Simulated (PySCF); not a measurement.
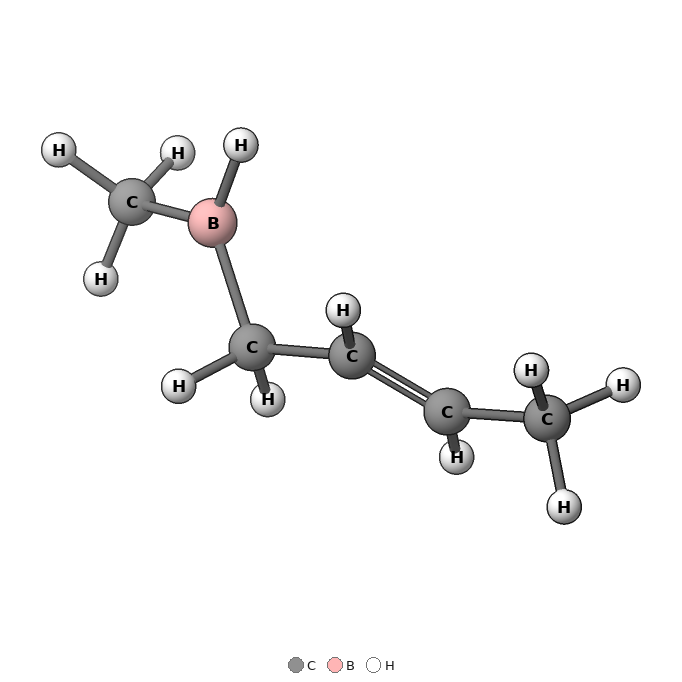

A ball-and-stick model of a molecule. Multiple sticks mark multiple bonds (one Kekulé form).

The geometry was computed by an optimisation with GFN2-xTB. No frequency run is at hand to confirm it as a minimum.

Description:

Formula C5H11B. Its SMILES string is `CBC/C=C/C`. It has no ring. Among its groups: alkene, B–H bond. This geometry has C1 symmetry. Coordination: 3 C tetrahedral; 1 B trigonal planar; 2 C trigonal planar.

The parts below concern this one geometry. Atoms keep their numbers from picture to picture.

### Spin–spin coupling

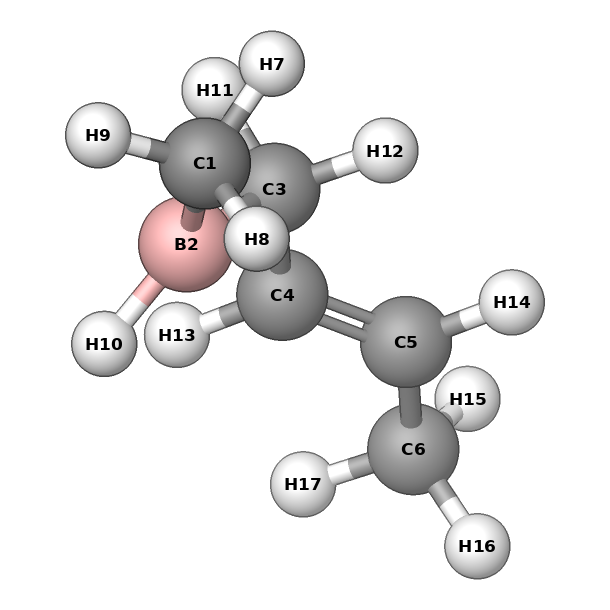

No frequency run is at hand to confirm it as a minimum. Method: B3LYP/pcJ-1 indirect spin-spin coupling, non-relativistic, gas phase (PySCF 2.14.0). Isotopes: 11B, 13C, 1H.

Give the spin–spin coupling constants of these pairs, with the number of bonds between them: C1/B2, B2/H10, B2/C3, B2/H12, B2/H8, B2/H7, B2/H9.

| pair | bonds apart | J (Hz) |
| --- | --- | --- |
| C1, B2 | 1 | 48.6 |
| B2, H10 | 1 | 130.7 |
| B2, C3 | 1 | 48.6 |
| B2, H12 | 2 | −3.9 |
| B2, H8 | 2 | −4.0 |
| B2, H7 | 2 | −5.7 |
| B2, H9 | 2 | −4.1 |

### Dipole moment

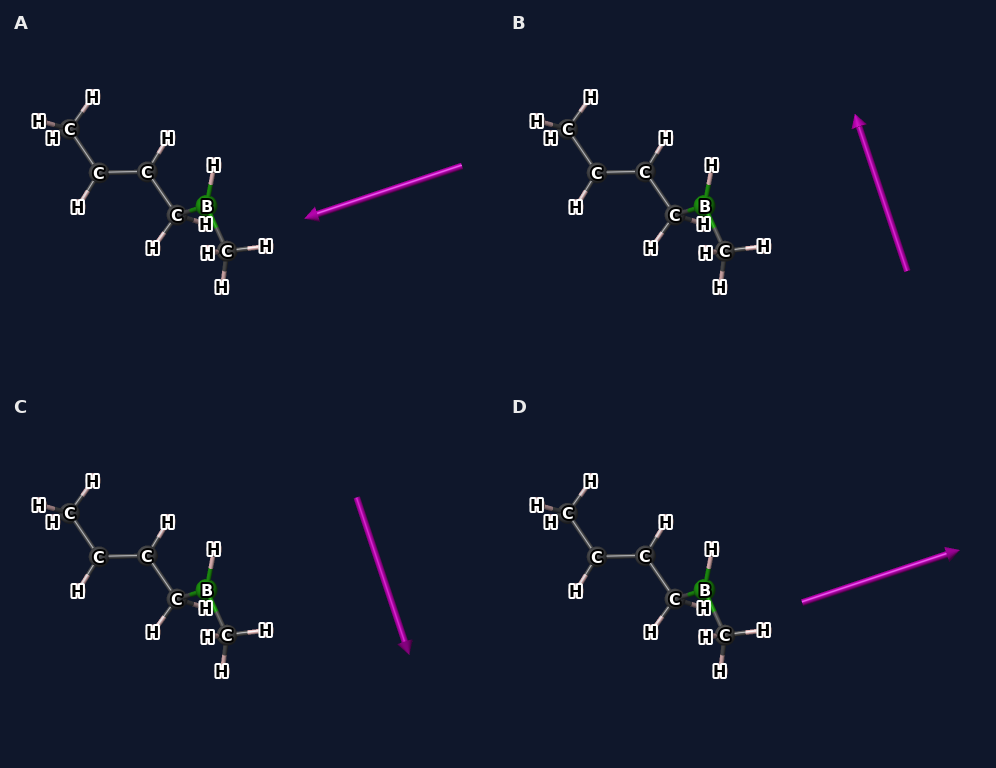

The same molecule four times, each with an arrow. No frequency run is at hand to confirm it as a minimum. Level of theory: B3LYP/pcJ-1, gas phase (PySCF 2.14.0).

Which arrow points along the dipole moment, from the negative to the positive end?

Answer. C. The dipole moment is 0.46 D.

### Quadrupole coupling

No frequency run is at hand to confirm it as a minimum. Electric field gradients from the ground-state density, B3LYP/pcJ-1 (PySCF 2.14.0), non-relativistic apart from any core potentials.

Give the largest field-gradient component, the quadrupole coupling constant and the asymmetry for 11B at B2 (Q = 40.59 mb), 2H at H7 (Q = 2.86 mb), 2H at H8 (Q = 2.86 mb), 2H at H9 (Q = 2.86 mb), 2H at H10 (Q = 2.86 mb).

```tsv
atom	V_zz (a.u.)	e²qQ/h (MHz)	η
B2	0.600	5.72	0.02
H7	0.309	0.208	0.02
H8	0.309	0.207	0.01
H9	0.309	0.208	0.02
H10	0.230	0.155	0.11
```

The geometry is semi-empirical. Around B such bond lengths and angles can be off by a tenth of an ångström or more and by several degrees, and values that hang on the shape move with them.

Run time: the B3LYP/pcJ-1 indirect spin-spin coupling run behind this (17 atoms in its input) took 42 s (wall time) on one thread (processor not recorded).
